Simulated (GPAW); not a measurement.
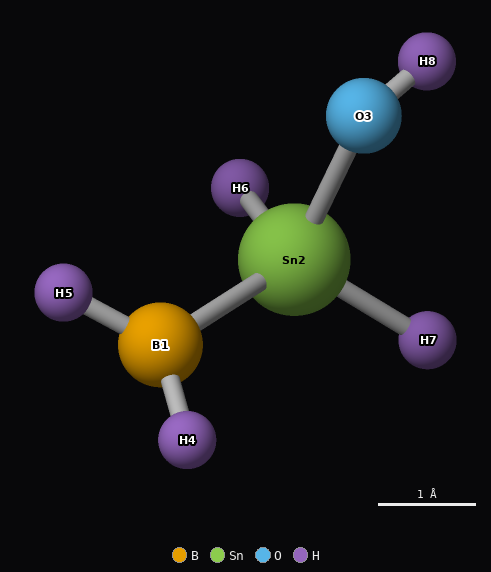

**Figure 1.** The input geometry (ball-and-stick view, seen at a tilt; atoms are numbered from 1 in the order of the input). Sticks mark near contacts. Bond lengths as drawn: B–H 1.16 Å, B–Sn 2.19 Å, H–O 0.95 Å, H–Sn 1.70 Å and O–Sn 1.98 Å.

## Run report: SnBH5O (charge +4), property calculation

The run: property calculation of SnBH5O, charge +4. Method and program: LDA (PW92)/dzp, scalar-relativistic datasets (GPAW 26.7.0).

Some settings of this run were made unusual or wrong on purpose. The geometry comes from this level: GFN2-xTB.

Input (run.py)
```python
from ase.io.zmatrix import parse_zmatrix
from gpaw import GPAW

molecule = parse_zmatrix("""
B
Sn 1 2.188241
O 2 1.982841 1 99.32567
H 1 1.162091 2 120.44541 3 -103.61661
H 1 1.161754 4 120.02004 2 -178.17995
H 2 1.696289 3 104.89398 1 126.25087
H 2 1.696185 6 102.43757 3 -108.88729
H 3 0.954869 2 116.56412 7 53.54177
""")
molecule.center(vacuum=4.5)

calc = GPAW(mode='lcao', xc='LDA', h=0.2, charge=4, basis='dzp', maxiter=98, txt='-')
molecule.calc = calc

energy = molecule.get_potential_energy()
print(f'Energy = {energy:.5f} eV')
forces = molecule.get_forces()
print('Forces (eV/Ang)')
for symbol, f in zip(molecule.symbols, forces):
    print(f'{symbol:2} {f[0]:9.4f} {f[1]:9.4f} {f[2]:9.4f}')
homo, lumo = calc.get_homo_lumo()
print(f'HOMO                    {homo:.3f} eV')
print(f'LUMO                    {lumo:.3f} eV')
print(f'Gap = {lumo - homo:.3f} eV')
```

Command:
```bash
python run.py
```

Log
```
__  _  _
 | _ |_)|_||  |
 |__||  | ||/\| - 26.7.0

units:  Angstrom and eV
cores:  1
OpenMP: False

Versions:
  Python: 3.12.14
  ASE:    3.29.0
  Numpy:  2.5.5
  Scipy:  1.18.1
  Libxc:  7.0.0

        _gpaw.cpython-312-x86_64-linux-gnu.so

Input parameters:
  mode=LCAO(),
  basis={'default': 'dzp'},
  charge=4,
  h=0.2,
  maxiter=98,
  xc=XC(name='LDA')
        .-------------------------------.
       /|                               |
      / |                               |
     /  |                               |
    /   |                               |
   /    |                               |
  /     |                               |
 *      |                               |
 |      |                               |
 |      |                               |
 |      |      H        H H             |
 |      |        B    Sn                |
 |      |      H                        |
 |      |               H               |
 |      .-------------------------------.
 |     /                               /
 |    /                               /
 |   /                               /
 |  /                               /
 | /                               /
 |/                               /
 *-------------------------------*

Atoms  # Å, Bohr magnetons
|   | symbol |        x |        y |        z |    initial magnetic moments |
|---|--------|----------|----------|----------|-----------------------------|
| 0 |      B | 5.088851 | 5.087317 | 5.821989 | ( 0.0000,  0.0000,  0.0000) |
| 1 |     Sn | 7.277092 | 5.087317 | 5.821989 | ( 0.0000,  0.0000,  0.0000) |
| 2 |      O | 7.598404 | 7.043951 | 5.821989 | ( 0.0000,  0.0000,  0.0000) |
| 3 |      H | 4.500000 | 4.851456 | 6.795683 | ( 0.0000,  0.0000,  0.0000) |
| 4 |      H | 4.516604 | 5.356271 | 4.847377 | ( 0.0000,  0.0000,  0.0000) |
| 5 |      H | 8.162982 | 4.500000 | 4.500000 | ( 0.0000,  0.0000,  0.0000) |
| 6 |      H | 8.169059 | 4.510889 | 7.144551 | ( 0.0000,  0.0000,  0.0000) |
| 7 |      H | 8.510379 | 7.326926 | 5.823482 | ( 0.0000,  0.0000,  0.0000) |

Unit cell  # Å
| periodic |         x |         y |         z |   lengths |    angles |
|----------|-----------|-----------|-----------|-----------|-----------|
|       no | 13.010379 |  0.000000 |  0.000000 | 13.010379 | 90.000000 |
|       no |  0.000000 | 11.826926 |  0.000000 | 11.826926 | 90.000000 |
|       no |  0.000000 |  0.000000 | 11.644551 | 11.644551 | 90.000000 |

Number of symmetries: 1
Symmetry operations  # r_c * U_cc + t_c -> r_c
|   | kind |            matrix            |
|---|------|------------------------------|
| 0 |  E   |  1, 0, 0,  0, 1, 0,  0, 0, 1 |

BZ-sampling:
  Number of BZ points: 1
  Number of IBZ points: 1

  Monkhorst-Pack size: [1, 1, 1]
  Monkhorst-Pack shift: [0, 0, 0]

K-points  # in reciprocal-cell coordinates
|   |                                coordinates |     weight |
|---|--------------------------------------------|------------|
| 0 | (  0.00000000,   0.00000000,   0.00000000) | 1.00000000 |

basis functions: 74
Spin-components: 1 (collinear spins)
Bands:           19
Projectors:      31
Spin-degeneracy: 2
Datatype:        <class 'float'>

  Storage: CPU
  Wave functions: 11_248 bytes (11_248 per core)

Parallelization:
  kpt:    1
  domain: 1
  band:   1

Density:
  Valence electrons: 28.0
  Components: 1
  Grid points: [64 60 60]
  Charge: 4.0  # |e|

Potential:
  Grid points: [64 60 60]

species:
  B:
    name:    Boron
    Z:       5.0
    valence: 3
    core:    2
    charge:  0.0  # [|e|]
    file:    B.LDA.gz
    compensation charges:
      type: gauss
      rc: 0.20  # [Å]
      lmax: 2
    cutoffs:
      filter: 1.14  # [Å]
      core: 1.42  # [Å]
    projectors
    | kind |    occ | energy [eV] | rcut [Å] |
    |------|--------|-------------|----------|
    |   2s |  2.000 |      -9.383 |    0.635 |
    |   2p |  1.000 |      -3.714 |    0.635 |
    |    s |        |      17.828 |    0.635 |
    |    p |        |      23.498 |    0.635 |
    |    d |        |       0.000 |    0.635 |

    LCAO basis set for B:
      Name: dzp
      File: B.dzp.basis.gz
      Number of radial functions: 5
      Number of spherical harmonics: 13
        l=0, rc=6.6719 Bohr: 2s-sz confined orbital
        l=1, rc=8.2188 Bohr: 2p-sz confined orbital
        l=0, rc=3.7500 Bohr: 2s-dz split-valence wave
        l=1, rc=4.6094 Bohr: 2p-dz split-valence wave
        l=2, rc=8.2188 Bohr: d-type Gaussian polarization
      Number of RI-basis functions 0

  Sn:
    name:    Tin
    Z:       50.0
    valence: 14
    core:    36
    charge:  0.0  # [|e|]
    file:    Sn.LDA.gz
    compensation charges:
      type: gauss
      rc: 0.38  # [Å]
      lmax: 2
    cutoffs:
      filter: 2.23  # [Å]
      core: 2.35  # [Å]
    projectors
    | kind |    occ | energy [eV] | rcut [Å] |
    |------|--------|-------------|----------|
    |   5s |  2.000 |     -10.799 |    1.201 |
    |   5p |  2.000 |      -3.869 |    1.270 |
    |   4d | 10.000 |     -25.910 |    1.185 |
    |    s |        |      16.413 |    1.201 |
    |    p |        |      23.342 |    1.270 |
    |    d |        |       1.302 |    1.185 |

    LCAO basis set for Sn:
      Name: dzp
      File: Sn.dzp.basis.gz
      Number of radial functions: 7
      Number of spherical harmonics: 23
        l=0, rc=7.1250 Bohr: 5s-sz confined orbital
        l=1, rc=9.5469 Bohr: 5p-sz confined orbital
        l=2, rc=4.0625 Bohr: 4d-sz confined orbital
        l=0, rc=4.1250 Bohr: 5s-dz split-valence wave
        l=1, rc=5.6719 Bohr: 5p-dz split-valence wave
        l=2, rc=2.5938 Bohr: 4d-dz split-valence wave
        l=2, rc=9.5469 Bohr: d-type Gaussian polarization
      Number of RI-basis functions 0

  O:
    name:    Oxygen
    Z:       8.0
    valence: 6
    core:    2
    charge:  0.0  # [|e|]
    file:    O.LDA.gz
    compensation charges:
      type: gauss
      rc: 0.21  # [Å]
      lmax: 2
    cutoffs:
      filter: 1.17  # [Å]
      core: 0.83  # [Å]
    projectors
    | kind |    occ | energy [eV] | rcut [Å] |
    |------|--------|-------------|----------|
    |   2s |  2.000 |     -23.752 |    0.688 |
    |   2p |  4.000 |      -9.195 |    0.598 |
    |    s |        |       3.459 |    0.688 |
    |    p |        |      18.016 |    0.598 |
    |    d |        |       0.000 |    0.619 |

    LCAO basis set for O:
      Name: dzp
      File: O.dzp.basis.gz
      Number of radial functions: 5
      Number of spherical harmonics: 13
        l=0, rc=4.3438 Bohr: 2s-sz confined orbital
        l=1, rc=5.3906 Bohr: 2p-sz confined orbital
        l=0, rc=2.2969 Bohr: 2s-dz split-valence wave
        l=1, rc=2.8906 Bohr: 2p-dz split-valence wave
        l=2, rc=5.3906 Bohr: d-type Gaussian polarization
      Number of RI-basis functions 0

  H:
    name:    Hydrogen
    Z:       1.0
    valence: 1
    core:    0
    charge:  0.0  # [|e|]
    file:    H.LDA.gz
    compensation charges:
      type: gauss
      rc: 0.15  # [Å]
      lmax: 2
    cutoffs:
      filter: 0.85  # [Å]
      core: 0.53  # [Å]
    projectors
    | kind |    occ | energy [eV] | rcut [Å] |
    |------|--------|-------------|----------|
    |   1s |  1.000 |      -6.353 |    0.476 |
    |    s |        |      20.858 |    0.476 |
    |    p |        |       0.000 |    0.476 |

    LCAO basis set for H:
      Name: dzp
      File: H.dzp.basis.gz
      Number of radial functions: 3
      Number of spherical harmonics: 5
        l=0, rc=6.4219 Bohr: 1s-sz confined orbital
        l=0, rc=3.6094 Bohr: 1s-dz split-valence wave
        l=1, rc=6.4219 Bohr: p-type Gaussian polarization
      Number of RI-basis functions 0

Reference energy: -170616.753955  # eV

eigensolver:
  <gpaw.new.lcao.eigensolver.LCAOEigensolver object at 0x7c64beeea330>
density mixing:
  MSR1-Mixer
  Pratt-step length: 0.05
  Maximum mixing coefficient: 0.75
  Old densities: 10
  SVD Regularization: 0.005
  Good broyden scale: 1.0
  Trust region scale: 1.0
  Backstep threshold: 4.0
  History deletion threshold: 6.0
  Fourier metric: weight=20.0, sigma=0.015

occupation numbers:
  # Zero width

FastPoissonSolver using
    Stencil: 6*3+1=19 point O(h^6) finite-difference Laplacian
    FFT axes: []
    FST axes: [np.int64(1), np.int64(2), np.int64(0)]

xc functional:
  name: None
interpolation: tri-quintic # 5. degree polynomial

        .-------------------------------.
       /|                               |
      / |                               |
     /  |                               |
    /   |                               |
   /    |                               |
  /     |                               |
 *      |                               |
 |      |                               |
 |      |                               |
 |      |      H        H H             |
 |      |        B    Sn                |
 |      |      H                        |
 |      |               H               |
 |      .-------------------------------.
 |     /                               /
 |    /                               /
 |   /                               /
 |  /                               /
 | /                               /
 |/                               /
 *-------------------------------*

Atoms  # Å, Bohr magnetons
|   | symbol |        x |        y |        z |    initial magnetic moments |
|---|--------|----------|----------|----------|-----------------------------|
| 0 |      B | 5.088851 | 5.087317 | 5.821989 | ( 0.0000,  0.0000,  0.0000) |
| 1 |     Sn | 7.277092 | 5.087317 | 5.821989 | ( 0.0000,  0.0000,  0.0000) |
| 2 |      O | 7.598404 | 7.043951 | 5.821989 | ( 0.0000,  0.0000,  0.0000) |
| 3 |      H | 4.500000 | 4.851456 | 6.795683 | ( 0.0000,  0.0000,  0.0000) |
| 4 |      H | 4.516604 | 5.356271 | 4.847377 | ( 0.0000,  0.0000,  0.0000) |
| 5 |      H | 8.162982 | 4.500000 | 4.500000 | ( 0.0000,  0.0000,  0.0000) |
| 6 |      H | 8.169059 | 4.510889 | 7.144551 | ( 0.0000,  0.0000,  0.0000) |
| 7 |      H | 8.510379 | 7.326926 | 5.823482 | ( 0.0000,  0.0000,  0.0000) |

Unit cell  # Å
| periodic |         x |         y |         z |   lengths |    angles |
|----------|-----------|-----------|-----------|-----------|-----------|
|       no | 13.010379 |  0.000000 |  0.000000 | 13.010379 | 90.000000 |
|       no |  0.000000 | 11.826926 |  0.000000 | 11.826926 | 90.000000 |
|       no |  0.000000 |  0.000000 | 11.644551 | 11.644551 | 90.000000 |

Number of symmetries: 1
Symmetry operations  # r_c * U_cc + t_c -> r_c
|   | kind |            matrix            |
|---|------|------------------------------|
| 0 |  E   |  1, 0, 0,  0, 1, 0,  0, 0, 1 |

BZ-sampling:
  Number of BZ points: 1
  Number of IBZ points: 1

  Monkhorst-Pack size: [1, 1, 1]
  Monkhorst-Pack shift: [0, 0, 0]

K-points  # in reciprocal-cell coordinates
|   |                                coordinates |     weight |
|---|--------------------------------------------|------------|
| 0 | (  0.00000000,   0.00000000,   0.00000000) | 1.00000000 |

basis functions: 74
Spin-components: 1 (collinear spins)
Bands:           19
Projectors:      31
Spin-degeneracy: 2
Datatype:        <class 'float'>

  Storage: CPU
  Wave functions: 11_248 bytes (11_248 per core)

Parallelization:
  kpt:    1
  domain: 1
  band:   1

Density:
  Valence electrons: 28.0
  Components: 1
  Grid points: [64 60 60]
  Charge: 4.0  # |e|

Potential:
  Grid points: [64 60 60]

species:
  B:
    name:    Boron
    Z:       5.0
    valence: 3
    core:    2
    charge:  0.0  # [|e|]
    file:    B.LDA.gz
    compensation charges:
      type: gauss
      rc: 0.20  # [Å]
      lmax: 2
    cutoffs:
      filter: 1.14  # [Å]
      core: 1.42  # [Å]
    projectors
    | kind |    occ | energy [eV] | rcut [Å] |
    |------|--------|-------------|----------|
    |   2s |  2.000 |      -9.383 |    0.635 |
    |   2p |  1.000 |      -3.714 |    0.635 |
    |    s |        |      17.828 |    0.635 |
    |    p |        |      23.498 |    0.635 |
    |    d |        |       0.000 |    0.635 |

    LCAO basis set for B:
      Name: dzp
      File: B.dzp.basis.gz
      Number of radial functions: 5
      Number of spherical harmonics: 13
        l=0, rc=6.6719 Bohr: 2s-sz confined orbital
        l=1, rc=8.2188 Bohr: 2p-sz confined orbital
        l=0, rc=3.7500 Bohr: 2s-dz split-valence wave
        l=1, rc=4.6094 Bohr: 2p-dz split-valence wave
        l=2, rc=8.2188 Bohr: d-type Gaussian polarization
      Number of RI-basis functions 0

  Sn:
    name:    Tin
    Z:       50.0
    valence: 14
    core:    36
    charge:  0.0  # [|e|]
    file:    Sn.LDA.gz
    compensation charges:
      type: gauss
      rc: 0.38  # [Å]
      lmax: 2
    cutoffs:
      filter: 2.23  # [Å]
      core: 2.35  # [Å]
    projectors
    | kind |    occ | energy [eV] | rcut [Å] |
    |------|--------|-------------|----------|
    |   5s |  2.000 |     -10.799 |    1.201 |
    |   5p |  2.000 |      -3.869 |    1.270 |
    |   4d | 10.000 |     -25.910 |    1.185 |
    |    s |        |      16.413 |    1.201 |
    |    p |        |      23.342 |    1.270 |
    |    d |        |       1.302 |    1.185 |

    LCAO basis set for Sn:
      Name: dzp
      File: Sn.dzp.basis.gz
      Number of radial functions: 7
      Number of spherical harmonics: 23
        l=0, rc=7.1250 Bohr: 5s-sz confined orbital
        l=1, rc=9.5469 Bohr: 5p-sz confined orbital
        l=2, rc=4.0625 Bohr: 4d-sz confined orbital
        l=0, rc=4.1250 Bohr: 5s-dz split-valence wave
        l=1, rc=5.6719 Bohr: 5p-dz split-valence wave
        l=2, rc=2.5938 Bohr: 4d-dz split-valence wave
        l=2, rc=9.5469 Bohr: d-type Gaussian polarization
      Number of RI-basis functions 0

  O:
    name:    Oxygen
    Z:       8.0
    valence: 6
    core:    2
    charge:  0.0  # [|e|]
    file:    O.LDA.gz
    compensation charges:
      type: gauss
      rc: 0.21  # [Å]
      lmax: 2
    cutoffs:
      filter: 1.17  # [Å]
      core: 0.83  # [Å]
    projectors
    | kind |    occ | energy [eV] | rcut [Å] |
    |------|--------|-------------|----------|
    |   2s |  2.000 |     -23.752 |    0.688 |
    |   2p |  4.000 |      -9.195 |    0.598 |
    |    s |        |       3.459 |    0.688 |
    |    p |        |      18.016 |    0.598 |
    |    d |        |       0.000 |    0.619 |

    LCAO basis set for O:
      Name: dzp
      File: O.dzp.basis.gz
      Number of radial functions: 5
      Number of spherical harmonics: 13
        l=0, rc=4.3438 Bohr: 2s-sz confined orbital
        l=1, rc=5.3906 Bohr: 2p-sz confined orbital
        l=0, rc=2.2969 Bohr: 2s-dz split-valence wave
        l=1, rc=2.8906 Bohr: 2p-dz split-valence wave
        l=2, rc=5.3906 Bohr: d-type Gaussian polarization
      Number of RI-basis functions 0

  H:
    name:    Hydrogen
    Z:       1.0
    valence: 1
    core:    0
    charge:  0.0  # [|e|]
    file:    H.LDA.gz
    compensation charges:
      type: gauss
      rc: 0.15  # [Å]
      lmax: 2
    cutoffs:
      filter: 0.85  # [Å]
      core: 0.53  # [Å]
    projectors
    | kind |    occ | energy [eV] | rcut [Å] |
    |------|--------|-------------|----------|
    |   1s |  1.000 |      -6.353 |    0.476 |
    |    s |        |      20.858 |    0.476 |
    |    p |        |       0.000 |    0.476 |

    LCAO basis set for H:
      Name: dzp
      File: H.dzp.basis.gz
      Number of radial functions: 3
      Number of spherical harmonics: 5
        l=0, rc=6.4219 Bohr: 1s-sz confined orbital
        l=0, rc=3.6094 Bohr: 1s-dz split-valence wave
        l=1, rc=6.4219 Bohr: p-type Gaussian polarization
      Number of RI-basis functions 0

Reference energy: -170616.753955  # eV

eigensolver:
  <gpaw.new.lcao.eigensolver.LCAOEigensolver object at 0x7c64bcaaa8d0>
density mixing:
  MSR1-Mixer
  Pratt-step length: 0.05
  Maximum mixing coefficient: 0.75
  Old densities: 10
  SVD Regularization: 0.005
  Good broyden scale: 1.0
  Trust region scale: 1.0
  Backstep threshold: 4.0
  History deletion threshold: 6.0
  Fourier metric: weight=20.0, sigma=0.015

occupation numbers:
  # Zero width

FastPoissonSolver using
    Stencil: 6*3+1=19 point O(h^6) finite-difference Laplacian
    FFT axes: []
    FST axes: [np.int64(1), np.int64(2), np.int64(0)]

xc functional:
  name: None
interpolation: tri-quintic # 5. degree polynomial

Initialization done in: 3.237 s

convergence criteria:
- Maximum [total energy] change in last 3 cyles: 0.0005 eV / valence electron
- Maximum integral of absolute [dens]ity change: 0.0001 electrons / valence electron
- Maximum integral of absolute [eigenst]ate change: 4e-08 eV^2 / valence electron
maximum number of iterations: 98

SCF iterations
|iter     |     time |      energy | eigst |  dens |
|---------|----------|-------------|-------|-------|
|iter:   1| 00:00:03 |   34.743626 |      c|       |
|iter:   2| 00:00:04 |   38.590929 |      c| -0.63 |
|iter:   3| 00:00:04 |   27.332193 |      c| -0.68 |
|iter:   4| 00:00:04 |   38.998834 |      c| -0.58 |
|iter:   5| 00:00:04 |   46.274077 |      c| -0.70 |
|iter:   6| 00:00:05 |   46.550948 |      c| -1.10 |
|iter:   7| 00:00:05 |   42.896738 |      c| -1.07 |
|iter:   8| 00:00:05 |   46.162821 |      c| -1.00 |
|iter:   9| 00:00:06 |   46.937878 |      c| -1.16 |
|iter:  10| 00:00:06 |   46.940246 |      c| -1.65 |
|iter:  11| 00:00:06 |   46.996207 |      c| -1.59 |
|iter:  12| 00:00:07 |   47.003707 |      c| -2.01 |
|iter:  13| 00:00:07 |   47.000797c|      c| -2.39 |
|iter:  14| 00:00:07 |   46.999510c|      c| -2.14 |
|iter:  15| 00:00:08 |   47.000687c|      c| -2.01 |
|iter:  16| 00:00:08 |   47.004425c|      c| -2.12 |
|iter:  17| 00:00:08 |   47.004333c|      c| -2.64 |
|iter:  18| 00:00:09 |   47.004640c|      c| -2.58 |
|iter:  19| 00:00:09 |   47.004721c|      c| -3.00 |
|iter:  20| 00:00:09 |   47.004727c|      c| -3.94 |
|iter:  21| 00:00:10 |   47.004726c|      c| -4.32c|

Converged in 21 steps
SCF loop duration: 6.667 s (0.317 s/step)
Energy contributions relative to reference atoms: (reference = -170616.753955)

Energy contributions:
  Kinetic:         -15.651883
  Coulomb:          55.990931
  Zero:              0.319046
  External:          0.000000
  Xc:                6.346632
  Entropy:           0.000000
  Spinorbit:         0.000000
  ----------------------------
  Free energy:      47.004726
  Extrapolated:     47.004726

dipole moment: (27.496148, 21.033210, 23.288342)  # |e|*Ang

Fermi level: -33.452
Eigenvalues  # (at kpt = [0.000, 0.000, 0.000])
| band index |      eig [eV] | occ [0-2] |
|------------|---------------|-----------|
|          0 |       -54.059 |     2.000 |
|        ... |               |           |
|          4 |       -53.596 |     2.000 |
|          5 |       -50.045 |     2.000 |
|          6 |       -40.203 |     2.000 |
|          7 |       -37.466 |     2.000 |
|          8 |       -36.855 |     2.000 |
|          9 |       -34.437 |     2.000 |
|         10 |       -33.870 |     2.000 |
|         11 |       -33.567 |     2.000 |
|         12 |       -33.336 |     0.000 |
|         13 |       -32.918 |     0.000 |
|         14 |       -28.618 |     0.000 |
|         15 |       -25.105 |     0.000 |
|         16 |       -24.681 |     0.000 |
|         17 |       -23.642 |     0.000 |
|         18 |       -22.182 |     0.000 |

Gap: 0.231 eV
Transition (v -> c):
  (s=0, k=0, n=11, [0.00, 0.00, 0.00]) -> (s=0, k=0, n=12, [0.00, 0.00, 0.00])
No difference between direct/indirect transitions
vacuum-level: 0.000  # V
Energy = 47.00473 eV

Forces  # eV/Ang
|        x |        y |        z |
|----------|----------|----------|
| -3.07870 | -0.84006 |  0.12421 |  # B    0
|  0.60176 |  2.45747 | -0.09929 |  # Sn   1
| -3.31678 | -2.53072 | -0.05553 |  # O    2
| -0.90682 | -1.16664 |  4.97447 |  # H    3
| -0.79879 |  1.38709 | -5.04310 |  # H    4
|  1.60876 | -1.35475 | -3.24730 |  # H    5
|  1.65968 | -1.33190 |  3.26650 |  # H    6
|  4.48012 |  3.05665 |  0.08006 |  # H    7

Force computation time: 0.196  # s
Forces (eV/Ang)
B    -3.0787   -0.8401    0.1242
Sn    0.6018    2.4575   -0.0993
O    -3.3168   -2.5307   -0.0555
H    -0.9068   -1.1666    4.9745
H    -0.7988    1.3871   -5.0431
H     1.6088   -1.3548   -3.2473
H     1.6597   -1.3319    3.2665
H     4.4801    3.0567    0.0801
HOMO                    -33.567 eV
LUMO                    -33.336 eV
Gap = 0.231 eV
```

Outcome

- outcome: converged
- energy relative to the program's reference atoms: 47.0047 eV
- basis functions: 74
- largest force: 5.424 eV/Å
- HOMO: −33.57 eV
- LUMO: −33.34 eV
- hardware: 1 thread of AMD EPYC (Zen 5), 32 GiB of memory available, shared host
- wall time: 11 s
- peak memory: 0.67 GiB

Some settings of this run were drawn to be unusual or wrong (charge set to 4). It converged; results that depend on the unusual settings are not reference values.
